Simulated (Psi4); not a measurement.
Run report: BH3Cl (charge −1), property calculation

- system: BH3Cl, charge −1, SMILES [H][B-]([H])([H])Cl
- method: CASSCF/cc-pVDZ, RHF (Psi4 1.11)

The run did not end well. The geometry comes from this level: GFN2-xTB.

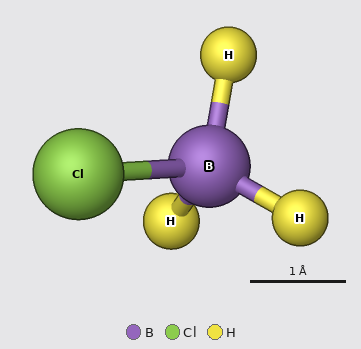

Figure 1. The input geometry (ball-and-stick view, seen at a tilt).

## What the run reported

- outcome: not converged
- hardware: 1 thread of Intel Xeon @ 2.50GHz (Skylake/Cascade Lake), 189 GiB of memory available, shared host
- wall time: 3.6 min
- peak memory: 0.28 GiB

The run did not converge: “MCSCF: Iterations did not converge!” Its last values are not results. The record of the run, not the program, notes: active space taken by orbital order; may be a local solution.

## Input file (bclh3.inp)
```
memory 1600 mb

molecule mol {
  -1 1
  B     -0.00241885     0.00308025    -0.31560316
  Cl     0.02570028    -0.03994881     3.22638610
  H      2.17753141     0.02150508    -0.98689057
  H     -1.10858893     1.90049756    -0.93919388
  H     -1.09222391    -1.88515299    -0.98469849
  units au
  symmetry c1
}

set puream true
set scf_type df
set restricted_docc [8]
set active [10]
set mcscf_type df
set mcscf_maxiter 80
set mcscf_r_convergence 0.0001
set mcscf_e_convergence 1e-06
set nat_orbs true

result, w = energy('casscf/cc-pVDZ', return_wfn=True)
oeprop(w, 'DIPOLE', 'QUADRUPOLE', 'MULLIKEN_CHARGES', 'LOWDIN_CHARGES', title='CASSCF')
```

Run as:
```bash
psi4 -i bclh3.inp -o bclh3.out -n 1
```

## What the program printed
```
Psi4 1.11 release

   => Loading Basis Set <=

    Name: CC-PVDZ
    Role: ORBITAL
    Keyword: BASIS

         ---------------------------------------------------------
                                   SCF
                              RHF Reference
                        1 Threads,   1525 MiB Core
         ---------------------------------------------------------

  ==> Geometry <==

    Molecular point group: c1
    Full point group: C1

    Geometry (in Bohr), charge = -1, multiplicity = 1:

       Center              X                  Y                   Z               Mass
    ------------   -----------------  -----------------  -----------------  -----------------
         B           -0.019736963390     0.030138830587    -2.487263203526    11.009305360000
         CL           0.008382166610    -0.012890229413     1.054726056474    34.968852682000
         H            2.160213296610     0.048563660587    -3.158550613526     1.007825032230
         H           -1.125907043390     1.927556140587    -3.110853923526     1.007825032230
         H           -1.109542023390    -1.858094409413    -3.156358533526     1.007825032230

  Running in c1 symmetry.

  Rotational constants: A =      4.16818  B =      0.41775  C =      0.41774 [cm^-1]
  Rotational constants: A = 124958.91308  B =  12523.79360  C =  12523.43797 [MHz]
  Nuclear repulsion =   42.139721504774762

  Charge       = -1
  Multiplicity = 1
  Electrons    = 26
  Nalpha       = 13
  Nbeta        = 13

  ==> Algorithm <==

  SCF Algorithm Type is DF.
  DIIS enabled.
  MOM disabled.
  Fractional occupation disabled.
  Guess Type is SAD.
  Energy threshold   = 1.00e-08
  Density threshold  = 1.00e-08
  Integral threshold = 1.00e-12

  ==> Primary Basis <==

  Basis Set: CC-PVDZ
    Blend: CC-PVDZ
    Number of shells: 23
    Number of basis functions: 47
    Number of Cartesian functions: 49
    Spherical Harmonics?: true
    Max angular momentum: 2

   => Loading Basis Set <=

    Name: (CC-PVDZ AUX)
    Role: JKFIT
    Keyword: DF_BASIS_SCF

  ==> Integral Setup <==

  DFHelper Memory: AOs need 0.005 GiB; user supplied 1.118 GiB.
  SCF_SUBTYPE=INCORE selected. In-core MEM_DF algorithm will be used.
  Using in-core AOs.

  ==> MemDFJK: Density-Fitted J/K Matrices <==

    J tasked:                   Yes
    K tasked:                   Yes
    wK tasked:                   No
    Memory [MiB]:              1144
    Algorithm:                 Core
    Schwarz Cutoff:           1E-12
    Mask sparsity (%):       0.0000
    Fitting Condition:        1E-10

   => Auxiliary Basis Set <=

  Basis Set: (CC-PVDZ AUX)
    Blend: CC-PVDZ-JKFIT
    Number of shells: 87
    Number of basis functions: 251
    Number of Cartesian functions: 286
    Spherical Harmonics?: true
    Max angular momentum: 3

  Minimum eigenvalue in the overlap matrix is 8.4672015484E-03.
  Reciprocal condition number of the overlap matrix is 1.9130764344E-03.
    Using symmetric orthogonalization.

  ==> Pre-Iterations <==

  SCF Guess: Superposition of Atomic Densities via on-the-fly atomic UHF (no occupation information).

   -------------------------
    Irrep   Nso     Nmo
   -------------------------
     A         47      47
   -------------------------
    Total      47      47
   -------------------------

  ==> Iterations <==

                           Total Energy        Delta E     RMS |[F,P]|

   @DF-RHF iter SAD:  -485.36319423792162   -4.85363e+02   0.00000e+00
   @DF-RHF iter   1:  -485.92971967846120   -5.66525e-01   4.94926e-03 DIIS/ADIIS
   @DF-RHF iter   2:  -485.96845820834272   -3.87385e-02   1.68041e-03 DIIS/ADIIS
   @DF-RHF iter   3:  -485.97246518004124   -4.00697e-03   3.14074e-04 DIIS/ADIIS
   @DF-RHF iter   4:  -485.97274564208220   -2.80462e-04   8.32169e-05 DIIS
   @DF-RHF iter   5:  -485.97276651538300   -2.08733e-05   1.16837e-05 DIIS
   @DF-RHF iter   6:  -485.97276686871209   -3.53329e-07   2.70978e-06 DIIS
   @DF-RHF iter   7:  -485.97276688663487   -1.79228e-08   4.93201e-07 DIIS
   @DF-RHF iter   8:  -485.97276688748940   -8.54527e-10   1.16700e-07 DIIS
   @DF-RHF iter   9:  -485.97276688754050   -5.11022e-11   1.15550e-08 DIIS
   @DF-RHF iter  10:  -485.97276688754067   -1.70530e-13   1.76426e-09 DIIS
  Energy and wave function converged.

  ==> Post-Iterations <==

    Orbital Energies [Eh]
    ---------------------

    Doubly Occupied:

       1A   -104.560438     2A    -10.287700     3A     -7.754862
       4A     -7.752975     5A     -7.752975     6A     -7.351901
       7A     -0.832034     8A     -0.467438     9A     -0.272315
      10A     -0.272128    11A     -0.247983    12A     -0.172329
      13A     -0.172201

    Virtual:

      14A      0.421263    15A      0.461624    16A      0.476361
      17A      0.476529    18A      0.638752    19A      0.638961
      20A      0.693352    21A      0.854685    22A      0.944498
      23A      0.944642    24A      0.983654    25A      1.031261
      26A      1.031274    27A      1.070333    28A      1.070660
      29A      1.123647    30A      1.235579    31A      1.235618
      32A      1.340577    33A      1.465073    34A      1.465148
      35A      1.642220    36A      1.746298    37A      1.746573
      38A      1.842955    39A      1.846690    40A      2.126039
      41A      2.126663    42A      2.209457    43A      2.550038
      44A      2.550109    45A      2.757861    46A      2.759361
      47A      2.824190

    Final Occupation by Irrep:
              A
    DOCC [    13 ]
    NA   [    13 ]
    NB   [    13 ]

  @DF-RHF Final Energy:  -485.97276688754067

   => Energetics <=

    Nuclear Repulsion Energy =             42.1397215047747622
    One-Electron Energy =                -760.4304191636052792
    Two-Electron Energy =                 232.3179307712897810
    Total Energy =                       -485.9727668875407289

Computation Completed

Properties will be evaluated at   0.000000,   0.000000,   0.000000 [a0]

Properties computed using the SCF density matrix

 Multipole Moments:

 ------------------------------------------------------------------------------------
     Multipole            Electronic (a.u.)      Nuclear  (a.u.)        Total (a.u.)
 ------------------------------------------------------------------------------------

 L = 1.  Multiply by 2.5417464519 to convert [e a0] to [Debye]
 Dipole X            :          0.0409477           -0.0314238            0.0095239
 Dipole Y            :         -0.0650773            0.0495856           -0.0154916
 Dipole Z            :          5.0793665           -3.9317361            1.1476304
 Magnitude           :                                                    1.1477745

 ------------------------------------------------------------------------------------

	total time  =          2 seconds =       0.03 minutes
  Constructing Basis Sets for MCSCF...

   => Loading Basis Set <=

    Name: (CC-PVDZ AUX)
    Role: JKFIT
    Keyword: DF_BASIS_SCF

         ---------------------------------------------------------
                Multi-Configurational Self-Consistent Field
                            (a 'D E T C I' module)

         ---------------------------------------------------------

   ==> Parameters <==

    EX LEVEL       =       10      H0 BLOCKSIZE  =     1000
    VAL EX LEVEL   =        0      H0 GUESS SIZE =     1000
    H0COUPLINGSIZE =        0      H0 COUPLING   =       NO
    MAXITER        =       12      NUM PRINT     =       20
    NUM ROOTS      =        1      ICORE         =        1
    PRINT LVL      =        1      FCI           =      YES
    R CONV         = 1.00e-07      MIXED         =      YES
    E CONV         = 1.00e-06      MIXED4        =      YES
    R4S            =       NO      REPL OTF      =       NO
    DIAG METHOD    =      SEM      FOLLOW ROOT   =        0
    PRECONDITIONER = DAVIDSON      UPDATE        = DAVIDSON
    S              =   0.0000      Ms0           =      YES
    GUESS VECTOR   =  H0BLOCK      OPENTYPE      =     NONE
    COLLAPSE SIZE  =        1      HD AVG        = EVANGELISTI
    MAX NUM VECS   =       13      REF SYM       =     AUTO
    IOPEN        =       NO

    EX ALLOW       =  1  1  1  1  1  1  1  1  1  1
    STATE AVERAGE  =  0(1.00)

   ==> CI Orbital and Space information <==

   ------------------------------------
               Space    Total     A
   ------------------------------------
                 Nso       47    47
                 Nmo       47    47
               Ndocc       13    13
               Nsocc        0     0
   ------------------------------------
               MCSCF Spaces
   ------------------------------------
         Frozen DOCC        0     0
     Restricted DOCC        8     8
              Active       10    10
     Restricted UOCC       29    29
         Frozen UOCC        0     0
   ------------------------------------

   ==> Setting up CI strings <==

    There are 252 alpha and 252 beta strings
    The CI space requires 63504 (6.35E+04) determinants and 1 blocks

   ==> Setting up DF-MCSCF integrals <==

  DFHelper Memory: AOs need 0.005 GiB; user supplied 1.192 GiB.
  SCF_SUBTYPE=INCORE selected. In-core MEM_DF algorithm will be used.
  Using in-core AOs.

  ==> MemDFJK: Density-Fitted J/K Matrices <==

    J tasked:                   Yes
    K tasked:                   Yes
    wK tasked:                   No
    Memory [MiB]:              1220
    Algorithm:                 Core
    Schwarz Cutoff:           1E-12
    Mask sparsity (%):       0.0000
    Fitting Condition:        1E-10

   => Auxiliary Basis Set <=

  Basis Set: (CC-PVDZ AUX)
    Blend: CC-PVDZ-JKFIT
    Number of shells: 87
    Number of basis functions: 251
    Number of Cartesian functions: 286
    Spherical Harmonics?: true
    Max angular momentum: 3

  DFHelper Memory: AOs need 0.005 GiB; user supplied 1.192 GiB.
  SCF_SUBTYPE=INCORE selected. In-core MEM_DF algorithm will be used.
  Using in-core AOs.

   ==> Starting DF-MCSCF iterations <==

           Iter         Total Energy       Delta E   Orb RMS    CI RMS  NCI NORB
   @DF-MCSCF  1:   -485.982018312246   -9.2514e-03  8.52e-04  4.74e-07    8    1  Initial CI
      Warning! Maxstep = 0.70, scaling to 0.50
   @DF-MCSCF  2:   -486.003673311028   -2.1655e-02  1.78e-03  7.10e-07   10    1  TS
   @DF-MCSCF  3:   -486.015768930867   -1.2096e-02  1.25e-03  7.28e-07   10    1  TS
   @DF-MCSCF  4:   -486.018735249684   -2.9663e-03  7.01e-04  7.50e-07    9    1  TS, DIIS
   @DF-MCSCF  5:   -486.020613580827   -1.8783e-03  6.15e-04  6.24e-07    9    1  TS, DIIS
   @DF-MCSCF  6:   -486.024270613795   -3.6570e-03  6.99e-04  2.52e-07   10    1  TS, DIIS
   @DF-MCSCF  7:   -486.025942266972   -1.6717e-03  6.73e-04  2.99e-07    9    1  TS, DIIS
   @DF-MCSCF  8:   -486.027621774437   -1.6795e-03  6.37e-04  2.74e-07    9    1  TS, DIIS
   @DF-MCSCF  9:   -486.029118089288   -1.4963e-03  5.91e-04  2.39e-07    9    1  TS, DIIS
   @DF-MCSCF 10:   -486.029951229695   -8.3314e-04  6.07e-04  1.87e-07    9    1  TS, DIIS
   @DF-MCSCF 11:   -486.030062351683   -1.1112e-04  6.12e-04  2.64e-07    7    1  TS, DIIS
   @DF-MCSCF 12:   -486.030064345492   -1.9938e-06  4.52e-04  3.29e-07    9    1  TS, DIIS
   @DF-MCSCF 13:   -486.030547858824   -4.8351e-04  4.47e-04  1.51e-07    9    1  TS, DIIS
   @DF-MCSCF 14:   -486.031144007801   -5.9615e-04  4.52e-04  4.08e-07    8    1  TS, DIIS
   @DF-MCSCF 15:   -486.030772821935    3.7119e-04  4.90e-04  2.69e-07    8    1  TS, DIIS
   @DF-MCSCF 16:   -486.030568416282    2.0441e-04  4.66e-04  2.88e-07    8    1  TS, DIIS
   @DF-MCSCF 17:   -486.031048337572   -4.7992e-04  3.84e-04  4.15e-07    8    1  TS, DIIS
   @DF-MCSCF 18:   -486.031185913913   -1.3758e-04  3.60e-04  1.72e-07    9    1  TS, DIIS
   @DF-MCSCF 19:   -486.031761530069   -5.7562e-04  3.07e-04  2.40e-07    9    1  TS, DIIS
   @DF-MCSCF 20:   -486.031802820402   -4.1290e-05  3.07e-04  2.19e-07    8    1  TS, DIIS
   @DF-MCSCF 21:   -486.032019879354   -2.1706e-04  3.22e-04  2.57e-07    8    1  TS, DIIS
   @DF-MCSCF 22:   -486.032074450065   -5.4571e-05  3.24e-04  3.15e-07    7    1  TS, DIIS
   @DF-MCSCF 23:   -486.032072740943    1.7091e-06  3.23e-04  2.89e-07    5    1  TS, DIIS
   @DF-MCSCF 24:   -486.032180320926   -1.0758e-04  3.35e-04  2.71e-07    7    1  TS, DIIS
   @DF-MCSCF 25:   -486.032227123464   -4.6803e-05  3.48e-04  1.74e-07    8    1  TS, DIIS
   @DF-MCSCF 26:   -486.031957258085    2.6987e-04  2.93e-04  2.09e-07    9    1  TS, DIIS
   @DF-MCSCF 27:   -486.032015995669   -5.8738e-05  2.93e-04  1.22e-07    8    1  TS, DIIS
   @DF-MCSCF 28:   -486.032041667510   -2.5672e-05  2.86e-04  1.47e-07    9    1  TS, DIIS
   @DF-MCSCF 29:   -486.032126395372   -8.4728e-05  2.87e-04  8.38e-08    9    1  TS, DIIS
   @DF-MCSCF 30:   -486.032271946309   -1.4555e-04  2.91e-04  9.17e-08    9    1  TS, DIIS
   @DF-MCSCF 31:   -486.032097877311    1.7407e-04  2.85e-04  2.82e-07    8    1  TS, DIIS
   @DF-MCSCF 32:   -486.031947180202    1.5070e-04  2.77e-04  1.12e-07    9    1  TS, DIIS
   @DF-MCSCF 33:   -486.032130035189   -1.8285e-04  2.93e-04  2.49e-07    8    1  TS, DIIS
   @DF-MCSCF 34:   -486.032135744788   -5.7096e-06  3.06e-04  1.70e-07    9    1  TS, DIIS
   @DF-MCSCF 35:   -486.032152946646   -1.7202e-05  2.91e-04  1.18e-07    9    1  TS, DIIS
   @DF-MCSCF 36:   -486.032125915764    2.7031e-05  2.84e-04  1.16e-07    8    1  TS, DIIS
   @DF-MCSCF 37:   -486.032127296718   -1.3810e-06  2.82e-04  2.30e-07    8    1  TS, DIIS
   @DF-MCSCF 38:   -486.032263152422   -1.3586e-04  2.88e-04  1.46e-07    9    1  TS, DIIS
   @DF-MCSCF 39:   -486.032332897266   -6.9745e-05  2.97e-04  1.07e-07    9    1  TS, DIIS
   @DF-MCSCF 40:   -486.032269995552    6.2902e-05  2.95e-04  1.68e-07    8    1  TS, DIIS
   @DF-MCSCF 41:   -486.032957845126   -6.8785e-04  3.33e-04  2.04e-07    9    1  TS, DIIS
   @DF-MCSCF 42:   -486.031933334495    1.0245e-03  2.79e-04  1.57e-07   10    1  TS, DIIS
   @DF-MCSCF 43:   -486.031384857511    5.4848e-04  2.49e-04  1.90e-07   10    1  TS, DIIS
   @DF-MCSCF 44:   -486.031487991102   -1.0313e-04  2.61e-04  1.16e-07    9    1  TS, DIIS
   @DF-MCSCF 45:   -486.031444275937    4.3715e-05  2.60e-04  8.87e-08    8    1  TS, DIIS
   @DF-MCSCF 46:   -486.031318209880    1.2607e-04  2.41e-04  1.07e-07    9    1  TS, DIIS
   @DF-MCSCF 47:   -486.031155325108    1.6288e-04  2.19e-04  1.99e-07    9    1  TS, DIIS
   @DF-MCSCF 48:   -486.031178260708   -2.2936e-05  2.03e-04  1.13e-07    9    1  TS, DIIS
   @DF-MCSCF 49:   -486.031280260257   -1.0200e-04  1.97e-04  2.01e-07    9    1  TS, DIIS
   @DF-MCSCF 50:   -486.031450216069   -1.6996e-04  1.99e-04  5.71e-08   10    1  TS, DIIS
   @DF-MCSCF 51:   -486.031394324179    5.5892e-05  1.91e-04  9.99e-08    9    1  TS, DIIS
   @DF-MCSCF 52:   -486.031338848584    5.5476e-05  1.74e-04  1.42e-07   10    1  TS, DIIS
   @DF-MCSCF 53:   -486.031406192245   -6.7344e-05  1.76e-04  1.14e-07    9    1  TS, DIIS
   @DF-MCSCF 54:   -486.031418920284   -1.2728e-05  1.85e-04  1.24e-07    8    1  TS, DIIS
   @DF-MCSCF 55:   -486.031424680797   -5.7605e-06  1.80e-04  1.65e-07    9    1  TS, DIIS
   @DF-MCSCF 56:   -486.031401039590    2.3641e-05  1.70e-04  1.70e-07    9    1  TS, DIIS
   @DF-MCSCF 57:   -486.031491758910   -9.0719e-05  1.87e-04  6.49e-08   10    1  TS, DIIS
   @DF-MCSCF 58:   -486.031534459577   -4.2701e-05  1.92e-04  1.52e-07    9    1  TS, DIIS
   @DF-MCSCF 59:   -486.031539541126   -5.0815e-06  1.87e-04  8.88e-08    8    1  TS, DIIS
   @DF-MCSCF 60:   -486.031456171083    8.3370e-05  1.63e-04  1.01e-07   10    1  TS, DIIS
   @DF-MCSCF 61:   -486.031451157473    5.0136e-06  1.62e-04  9.68e-08    9    1  TS, DIIS
   @DF-MCSCF 62:   -486.031486689276   -3.5532e-05  1.65e-04  8.36e-08    9    1  TS, DIIS
   @DF-MCSCF 63:   -486.031492218954   -5.5297e-06  1.70e-04  1.53e-07    9    1  TS, DIIS
   @DF-MCSCF 64:   -486.031490127453    2.0915e-06  1.67e-04  1.55e-07    7    1  TS, DIIS
   @DF-MCSCF 65:   -486.031517011964   -2.6885e-05  1.70e-04  1.11e-07    8    1  TS, DIIS
   @DF-MCSCF 66:   -486.031285430404    2.3158e-04  1.54e-04  1.17e-07   10    1  TS, DIIS
   @DF-MCSCF 67:   -486.030867257718    4.1817e-04  1.81e-04  6.81e-08   11    1  TS, DIIS
   @DF-MCSCF 68:   -486.031216684381   -3.4943e-04  1.77e-04  1.31e-07   10    1  TS, DIIS
   @DF-MCSCF 69:   -486.031290876848   -7.4192e-05  1.86e-04  5.56e-08    9    1  TS, DIIS
   @DF-MCSCF 70:   -486.031139615413    1.5126e-04  1.57e-04  6.76e-08   10    1  TS, DIIS
   @DF-MCSCF 71:   -486.031075340285    6.4275e-05  1.49e-04  1.23e-07    9    1  TS, DIIS
   @DF-MCSCF 72:   -486.031052698090    2.2642e-05  1.45e-04  9.04e-08    9    1  TS, DIIS
   @DF-MCSCF 73:   -486.031065880078   -1.3182e-05  1.36e-04  1.02e-07    9    1  TS, DIIS
   @DF-MCSCF 74:   -486.031106482470   -4.0602e-05  1.11e-04  8.99e-08   10    1  TS, DIIS
   @DF-MCSCF 75:   -486.031211994035   -1.0551e-04  1.09e-04  7.29e-08   10    1  TS, DIIS
   @DF-MCSCF 76:   -486.031124255389    8.7739e-05  9.93e-05  5.61e-08   10    1  TS, DIIS
   @DF-MCSCF 77:   -486.031051214312    7.3041e-05  9.19e-05  9.21e-08   10    1  TS, DIIS
   @DF-MCSCF 78:   -486.030970489577    8.0725e-05  1.05e-04  3.38e-08   11    1  TS, DIIS
   @DF-MCSCF 79:   -486.031004697484   -3.4208e-05  9.71e-05  6.66e-08   10    1  TS, DIIS
   @DF-MCSCF 80:   -486.031068499998   -6.3803e-05  9.52e-05  7.03e-08   10    1  TS, DIIS
   @DF-MCSCF Final Energy: -486.031068499997502

psi4.driver.p4util.exceptions.PsiException: MCSCF: Iterations did not converge!

Printing out the relevant lines from the Psithon --> Python processed input file:
    core.set_global_option("MCSCF_TYPE", "df")
    core.set_global_option("MCSCF_MAXITER", 80)
    core.set_global_option("MCSCF_R_CONVERGENCE", 0.0001)
    core.set_global_option("MCSCF_E_CONVERGENCE", 1e-06)
    core.set_global_option("NAT_ORBS", "true")
--> result, w = energy('casscf/cc-pVDZ', return_wfn=True)
    oeprop(w, 'DIPOLE', 'QUADRUPOLE', 'MULLIKEN_CHARGES', 'LOWDIN_CHARGES', title='CASSCF')

!--------------------------------------!
!                                      !
!  MCSCF: Iterations did not converge! !
!                                      !
!--------------------------------------!

    Psi4 run time: 0:03:33.30
```
